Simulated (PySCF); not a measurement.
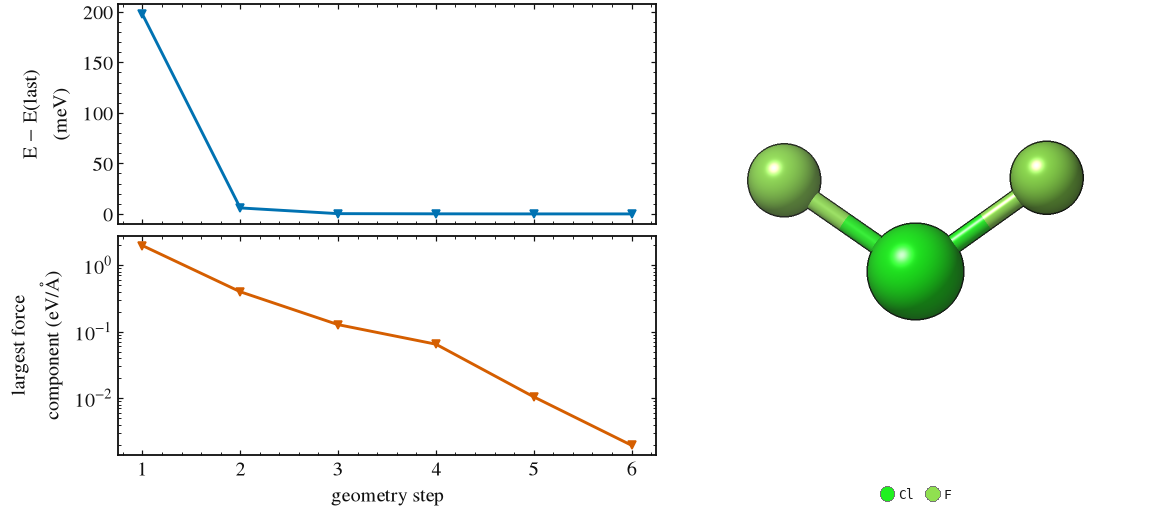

Beside the plot: the molecule at the start.

History of a geometry optimisation. The run: ClF$_{2}$ molecule (charge +1), by PySCF 2.14.0, RKS-based PBE0, Cl def2-TZVP, F def2-TZVP; non-relativistic Hamiltonian; density fitting. The start has point group C2v, which is kept. A held symmetry can leave a saddle point.

The optimisation met its thresholds at geometry 6, counting the start as the first. The energy fell by about 200 meV from the first step to the last. The largest force component goes from about 2 eV/Å at the start to 2 × 10⁻³ eV/Å at the end.

Time and hardware: the PySCF run behind this (3 atoms in its input) took 2.4 s of wall time on 4 threads (processor not recorded).
